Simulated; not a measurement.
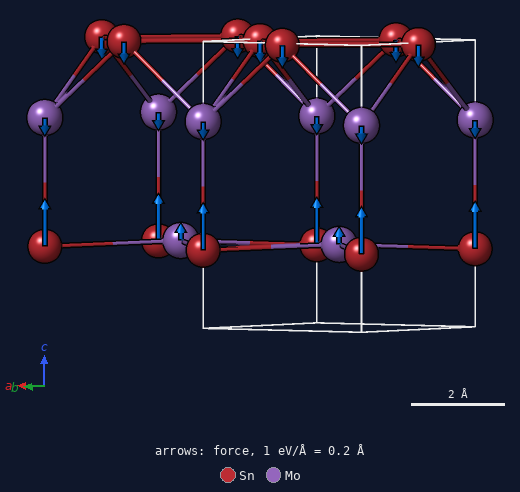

Starting geometry of crystalline Sn$_{3}$Mo$_{2}$ (a generated structure, set up in P4mm) (coarse preliminary run) with the computed forces as blue arrows. A ball-and-stick model of the cell of the calculation, repeated 2 × 1 × 1 with one cell outlined, seen from a free direction.

These are results of DFT PBE, scalar-relativistic, plane waves, PAW, not measurements. Settings: plane-wave cutoff 420 eV; k-point mesh 4 × 4 × 4; occupations gaussian; smearing width 0.1 eV; no spin polarisation; cell and atoms relaxed; force threshold 0.04 eV/Å; at most 70 steps.

Is this structure relaxed? If not, where do the atoms go?

It isn't relaxed: the largest force vector, on a Sn atom, is 5.28 eV/Å. The final displacements follow the starting forces only in part (cosine between the two patterns 0.69). The energy falls by 524 meV per atom in 9 accepted moves (11 points after the start). The largest force component goes from 5.3 to 0.01 eV/Å. Pressure: 15.20 GPa at the start and 0.02 GPa at the end. At 2 points the geometry stayed and the basis and grid were re-selected for the new cell (energy shift of 8.8 meV per atom at most each time). The largest move relative to the cell is that of a Sn atom, 0.70 Å along +c. Largest moves by element: Sn 0.70 Å, Mo 0.32 Å. The drawn cell changes as follows: a = b 4.203 → 4.003 Å (−4.8 %), c 6.190 → 7.597 Å (+22.7 %); the volume changes by +11.3 %. Among the contacts that change: Sn–Sn 2.719 → 3.605 Å, Sn–Sn 2.972 → 2.830 Å, Mo–Sn 2.789 → 2.907 Å, Mo–Sn 2.779 → 2.695 Å. Near contacts open: Sn–Sn (2.72 → 3.60 Å). Bond angles that change, for instance: Mo–Sn–Mo 175.8° → 145.1°, Mo–Sn–Mo 87.9° → 107.5°, Sn–Mo–Sn 102.5° → 92.9°. The space group stays P4mm (No. 99). Cost: 83 s on 1 thread of Intel(R) Xeon(R) Platinum 8259CL CPU @ 2.50GHz (Skylake/Cascade Lake), with other jobs on the host, peak memory 0.46 GiB.

Limits of the set-up: the k-point mesh may be coarse for a cell with partly filled bands.
